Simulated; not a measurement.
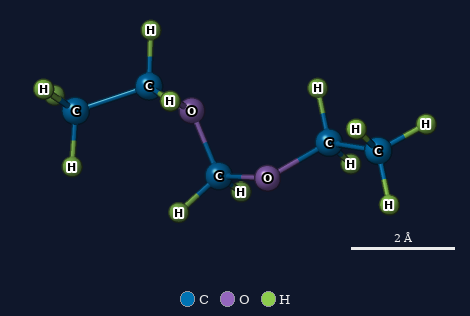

Figure 1. The starting structure (ball-and-stick view, seen at a tilt). Bond lengths as drawn: C–C 1.51 Å, C–H 1.09 to 1.10 Å and C–O 1.39 to 1.42 Å.

Run report: C₅H₁₂O₂, geometry relaxation (part 1 of 2)

System: C₅H₁₂O₂ (diethoxymethane).
Method: B3LYP/6-31G*, RKS.

The geometry comes from this level: PBE0-D4/def2-TZVP. Figures and captions count atoms from 1; the log counts them from 0 in places.

## What the program printed
```
The last accepted step is kept in runs//last_step.txt (removed where the run ends without a failure and the disk answers)
Functional definition: B3LYP
  name "B3LYP"
  parameter a0 = 0.2
  parameter ax = 0.72
  parameter ac = 0.81
  exchange = (1 - a0 - ax)*slater_x + ax*b88_x + a0*exact_x
  correlation = (1 - ac)*vwn_rpa_c + ac*lyp_c
1516 factors; integrals over basis functions are off by at most 3.7e-4 eV
mean field evaluation 1: about -9465.4309 eV, gradient 6.5e1 eV
mean field evaluation 2: about -9462.0646 eV, gradient 7.6e1 eV
mean field evaluation 4: about -9474.6420 eV, gradient 3.2e0 eV
mean field evaluation 8: about -9474.6816 eV, gradient 2.1e-1 eV
mean field evaluation 16: about -9474.6817 eV, gradient 5.7e-5 eV
mean field -9474.68173170 eV, -348.1881314701 hartree, gradient 5.7e-5 eV, S^2 0.000000; 0 other end points of the search recorded, 0 dependent functions left out
the calculation of the forces begins
reference -9474.68197170 eV, -348.1881402900 hartree; 29, 29 occupied and 100, 100 virtual orbitals, 1516 factors
relax step   1: F+E_penalty+E_count = -9474.68173170 eV  Δ(F+E_penalty+E_count) = +0.000e0 eV  max|allowed force component| = 4.508e-1 eV/Å  Δτ_max = 0.0000 Å  (26 SCF iters, accepted)
these checks for a lower state are left out or cut short: starts, cluster_reference, orbital_swaps, neighbouring_geometries, increment
1516 factors; integrals over basis functions are off by at most 3.7e-4 eV
mean field -9474.69946876 eV, -348.1887832950 hartree, gradient 8.8e-5 eV, S^2 0.000000; 0 other end points of the search recorded, 0 dependent functions left out
the calculation of the forces begins
reference -9474.69970971 eV, -348.1887921498 hartree; 29, 29 occupied and 100, 100 virtual orbitals, 1516 factors
relax step   2: F+E_penalty+E_count = -9474.69946876 eV  Δ(F+E_penalty+E_count) = -1.774e-2 eV  max|allowed force component| = 1.952e-1 eV/Å  Δτ_max = 0.0354 Å  (25 SCF iters, accepted)
these checks for a lower state are left out or cut short: starts, cluster_reference, orbital_swaps, neighbouring_geometries, increment
1516 factors; integrals over basis functions are off by at most 3.7e-4 eV
mean field -9474.70243334 eV, -348.1888922414 hartree, gradient 8.7e-5 eV, S^2 0.000000; 0 other end points of the search recorded, 0 dependent functions left out
the calculation of the forces begins
reference -9474.70267458 eV, -348.1889011067 hartree; 29, 29 occupied and 100, 100 virtual orbitals, 1516 factors
relax step   3: F+E_penalty+E_count = -9474.70243334 eV  Δ(F+E_penalty+E_count) = -2.965e-3 eV  max|allowed force component| = 3.615e-2 eV/Å  Δτ_max = 0.0125 Å  (26 SCF iters, accepted)
these checks for a lower state are left out or cut short: starts, cluster_reference, orbital_swaps, neighbouring_geometries, increment
1516 factors; integrals over basis functions are off by at most 3.7e-4 eV
mean field evaluation 32: about -9474.7026 eV, gradient 1.9e-5 eV
mean field -9474.70257898 eV, -348.1888975936 hartree, gradient 1.9e-5 eV, S^2 0.000000; 0 other end points of the search recorded, 0 dependent functions left out
the calculation of the forces begins
reference -9474.70282023 eV, -348.1889064594 hartree; 29, 29 occupied and 100, 100 virtual orbitals, 1516 factors
relax step   4: F+E_penalty+E_count = -9474.70257898 eV  Δ(F+E_penalty+E_count) = -1.456e-4 eV  max|allowed force component| = 1.200e-2 eV/Å  Δτ_max = 0.0059 Å  (22 SCF iters, accepted)
these checks for a lower state are left out or cut short: starts, cluster_reference, orbital_swaps, neighbouring_geometries, increment
1516 factors; integrals over basis functions are off by at most 3.7e-4 eV
mean field -9474.70261866 eV, -348.1888990517 hartree, gradient 1.4e-5 eV, S^2 0.000000; 0 other end points of the search recorded, 0 dependent functions left out
the calculation of the forces begins
reference -9474.70285992 eV, -348.1889079178 hartree; 29, 29 occupied and 100, 100 virtual orbitals, 1516 factors
relax step   5: F+E_penalty+E_count = -9474.70261866 eV  Δ(F+E_penalty+E_count) = -3.968e-5 eV  max|allowed force component| = 7.660e-3 eV/Å  Δτ_max = 0.0060 Å  (22 SCF iters, accepted)
these checks for a lower state are left out or cut short: starts, cluster_reference, orbital_swaps, neighbouring_geometries, increment
1516 factors; integrals over basis functions are off by at most 3.7e-4 eV
mean field -9474.70264838 eV, -348.1889001440 hartree, gradient 9.8e-6 eV, S^2 0.000000; 0 other end points of the search recorded, 0 dependent functions left out
the calculation of the forces begins
reference -9474.70288972 eV, -348.1889090130 hartree; 29, 29 occupied and 100, 100 virtual orbitals, 1516 factors
relax step   6: F+E_penalty+E_count = -9474.70264838 eV  Δ(F+E_penalty+E_count) = -2.972e-5 eV  max|allowed force component| = 8.426e-3 eV/Å  Δτ_max = 0.0085 Å  (22 SCF iters, accepted)
these checks for a lower state are left out or cut short: starts, cluster_reference, orbital_swaps, neighbouring_geometries, increment
1516 factors; integrals over basis functions are off by at most 3.7e-4 eV
mean field -9474.70268194 eV, -348.1889013772 hartree, gradient 2.6e-5 eV, S^2 0.000000; 0 other end points of the search recorded, 0 dependent functions left out
the calculation of the forces begins
reference -9474.70292349 eV, -348.1889102541 hartree; 29, 29 occupied and 100, 100 virtual orbitals, 1516 factors
relax step   7: F+E_penalty+E_count = -9474.70268194 eV  Δ(F+E_penalty+E_count) = -3.356e-5 eV  max|allowed force component| = 6.679e-3 eV/Å  Δτ_max = 0.0169 Å  (22 SCF iters, accepted)
these checks for a lower state are left out or cut short: starts, cluster_reference, orbital_swaps, neighbouring_geometries, increment
1516 factors; integrals over basis functions are off by at most 3.7e-4 eV
mean field -9474.70268760 eV, -348.1889015850 hartree, gradient 4.2e-6 eV, S^2 0.000000; 0 other end points of the search recorded, 0 dependent functions left out
the calculation of the forces begins
reference -9474.70292923 eV, -348.1889104649 hartree; 29, 29 occupied and 100, 100 virtual orbitals, 1516 factors
relax step   8: F+E_penalty+E_count = -9474.70268760 eV  Δ(F+E_penalty+E_count) = -5.656e-6 eV  max|allowed force component| = 2.187e-3 eV/Å  Δτ_max = 0.0052 Å  (22 SCF iters, accepted)
these checks for a lower state are left out or cut short: starts, cluster_reference, orbital_swaps, neighbouring_geometries, increment
1516 factors; integrals over basis functions are off by at most 3.7e-4 eV
mean field -9474.70268842 eV, -348.1889016153 hartree, gradient 3.0e-5 eV, S^2 0.000000; 0 other end points of the search recorded, 0 dependent functions left out
the calculation of the forces begins
reference -9474.70293007 eV, -348.1889104957 hartree; 29, 29 occupied and 100, 100 virtual orbitals, 1516 factors
relax step   9: F+E_penalty+E_count = -9474.70268842 eV  Δ(F+E_penalty+E_count) = -8.244e-7 eV  max|allowed force component| = 9.151e-4 eV/Å  Δτ_max = 0.0010 Å  (18 SCF iters, accepted)
1516 factors; integrals over basis functions are off by at most 3.7e-4 eV
mean field evaluation 64: about -9462.2571 eV, gradient 7.6e1 eV
```

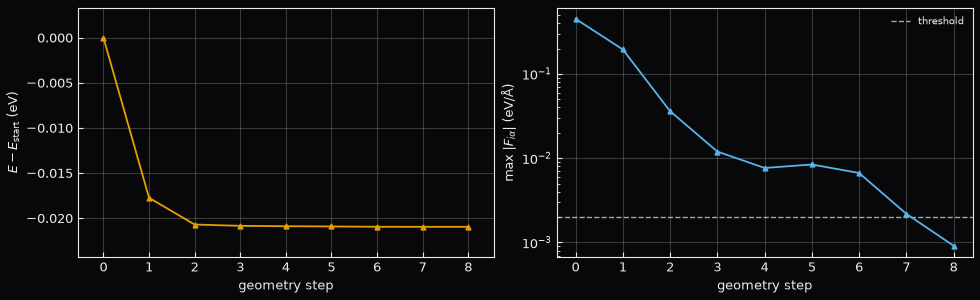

Figure 2. Progress of the relaxation, step by step (the first geometry is step 0 here and step 1 in the log).

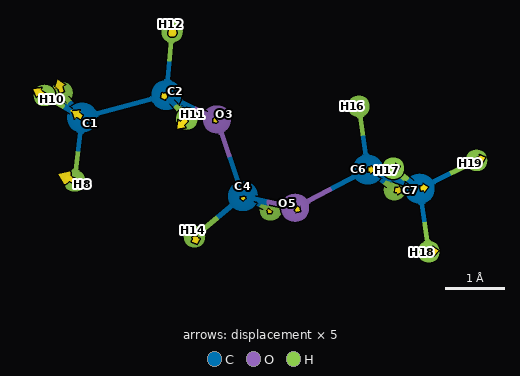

Figure 3. The starting structure with the displacements as yellow arrows, magnified 5 times (ball-and-stick view, seen at a tilt). The two geometries are laid on each other by the best rigid fit. The largest move after the best rigid fit is that of H8, 0.078 Å. Largest moves by element: H 0.078 Å, C 0.050 Å, O 0.027 Å. Among the contacts that change: C2–O3 1.419 → 1.433 Å, C6–C7 1.506 → 1.519 Å, O3–C4 1.393 → 1.406 Å, C1–C2 1.514 → 1.526 Å. After 8 geometry steps the energy has fallen by 0.021 eV. Largest force component: 0.45 eV/Å at the start, 0.00092 eV/Å at the end. (Atoms are counted from 1 in the order of the input.)

```
mean field -9474.70268842 eV, -348.1889016153 hartree, gradient 3.0e-5 eV, S^2 0.000000; 1 other end points of the search recorded, 0 dependent functions left out
the calculation of the forces begins
reference -9474.70293007 eV, -348.1889104957 hartree; 29, 29 occupied and 100, 100 virtual orbitals, 1516 factors
Total energy: -9474.70293007 eV, -348.1889104957 hartree
Atom 0 at    -2.981364     0.223858    -0.744118 Å, force    -0.000145     0.000057    -0.000333 eV/Å
Atom 1 at    -1.573478    -0.345426    -0.893176 Å, force    -0.000368     0.000391    -0.000201 eV/Å
Atom 2 at    -1.036974    -0.787757     0.359817 Å, force     0.000640    -0.000455     0.000501 eV/Å
Atom 3 at    -0.376792     0.214223     1.092158 Å, force     0.000035    -0.000235     0.000221 eV/Å
Atom 4 at     0.842135     0.622550     0.528678 Å, force     0.000493     0.000301    -0.000286 eV/Å
Atom 5 at     1.855352    -0.383932     0.548368 Å, force    -0.000202    -0.000915     0.000586 eV/Å
Atom 6 at     3.117298     0.202644    -0.060953 Å, force    -0.000171     0.000589    -0.000272 eV/Å
Atom 7 at    -2.990241     1.118714    -0.111577 Å, force     0.000093    -0.000109    -0.000069 eV/Å
Atom 8 at    -3.648516    -0.518445    -0.293843 Å, force     0.000106     0.000019    -0.000033 eV/Å
Atom 9 at    -3.385203     0.504576    -1.724202 Å, force    -0.000176     0.000127     0.000008 eV/Å
Atom 10 at    -0.894166     0.384699    -1.351085 Å, force    -0.000056    -0.000078    -0.000017 eV/Å
Atom 11 at    -1.589111    -1.232047    -1.535710 Å, force    -0.000105     0.000077     0.000110 eV/Å
Atom 12 at    -0.225537    -0.216434     2.091994 Å, force     0.000037     0.000016    -0.000162 eV/Å
Atom 13 at    -0.977757     1.129954     1.164946 Å, force     0.000191    -0.000088    -0.000132 eV/Å
Atom 14 at     2.035011    -0.702585     1.588694 Å, force    -0.000073     0.000109     0.000020 eV/Å
Atom 15 at     1.520609    -1.266391    -0.012204 Å, force    -0.000133     0.000091    -0.000019 eV/Å
Atom 16 at     2.936660     0.512230    -1.095601 Å, force     0.000151     0.000012    -0.000082 eV/Å
Atom 17 at     3.448827     1.079226     0.505138 Å, force     0.000036     0.000076    -0.000026 eV/Å
Atom 18 at     3.923239    -0.539628    -0.057315 Å, force    -0.000355     0.000016     0.000186 eV/Å
Dipole moment:     0.002723     0.005856    -0.056347 e Å
```

## Trajectory as extended XYZ (Å, eV, eV/Å), 9 frames, from step=1 to step=9
```
19
Properties=species:S:1:pos:R:3:forces:R:3 step=1 energy=-9474.68173
C    -2.9360    0.2393   -0.7316   -0.2131   0.0813  -0.0177
C    -1.5578   -0.3675   -0.8834    0.0964  -0.0044  -0.3253
O    -1.0229   -0.8038    0.3567   -0.0794  -0.4508   0.1532
C    -0.3814    0.1970    1.0833   -0.1253   0.1573   0.3114
O     0.8187    0.6162    0.5171    0.0894   0.4271  -0.1386
C     1.8309   -0.3726    0.5357    0.0216  -0.2960   0.0726
C     3.0838    0.2151   -0.0593    0.2111   0.0777  -0.0919
H    -2.9152    1.1407   -0.1148   -0.0197   0.0932   0.0679
H    -3.6203   -0.4754   -0.2702   -0.0808  -0.0626   0.0549
H    -3.3353    0.5181   -1.7102   -0.0650   0.0379  -0.1027
H    -0.8662    0.3371   -1.3586    0.0492   0.0448  -0.0498
H    -1.6045   -1.2574   -1.5155    0.0009  -0.0814  -0.0596
H    -0.2156   -0.2292    2.0809   -0.0195  -0.0273   0.0864
H    -0.9974    1.1002    1.1606   -0.0213   0.0771   0.0360
H     2.0051   -0.6937    1.5737    0.0319  -0.0586   0.0903
H     1.5056   -1.2538   -0.0289   -0.0099  -0.0840  -0.0231
H     2.9105    0.5237   -1.0922   -0.0086   0.0440  -0.1069
H     3.4091    1.0889    0.5086    0.0403   0.0964   0.0482
H     3.8889   -0.5228   -0.0517    0.1019  -0.0716  -0.0053
19
Properties=species:S:1:pos:R:3:forces:R:3 step=2 energy=-9474.69947
C    -2.9612    0.2389   -0.7420   -0.0953   0.0396   0.0205
C    -1.5719   -0.3650   -0.8873    0.0441   0.0181  -0.1887
O    -1.0342   -0.8001    0.3605   -0.0383  -0.1936   0.0761
C    -0.3800    0.1997    1.0913   -0.0604   0.0790   0.1633
O     0.8302    0.6156    0.5269    0.0336   0.1952  -0.0789
C     1.8477   -0.3780    0.5410    0.0204  -0.1842   0.0568
C     3.1053    0.2154   -0.0590    0.0880   0.0568  -0.0500
H    -2.9484    1.1444   -0.1265    0.0037   0.0259   0.0224
H    -3.6449   -0.4779   -0.2776   -0.0177  -0.0219   0.0143
H    -3.3625    0.5134   -1.7238   -0.0073   0.0019  -0.0326
H    -0.8806    0.3405   -1.3655    0.0088   0.0187   0.0034
H    -1.6140   -1.2587   -1.5180    0.0009  -0.0275  -0.0013
H    -0.2216   -0.2300    2.0905   -0.0045  -0.0252   0.0056
H    -0.9880    1.1098    1.1733    0.0042   0.0222  -0.0130
H     2.0265   -0.7045    1.5788    0.0097  -0.0025   0.0221
H     1.5223   -1.2608   -0.0243   -0.0080  -0.0117  -0.0142
H     2.9289    0.5287   -1.0925   -0.0080   0.0097  -0.0268
H     3.4319    1.0905    0.5107    0.0063   0.0240   0.0178
H     3.9145   -0.5219   -0.0564    0.0198  -0.0244   0.0035
```

Cost: the run behind this (19 atoms in its input) took 25 s of wall time on 4 threads of Arm Neoverse V1. The command was `dft run molecule.yaml --threads 4 --pin off --max-ram 12180MiB --events-out events.jsonl --progress --plain --runs-dir runs`. The host was shared with other jobs. The program was a development build.
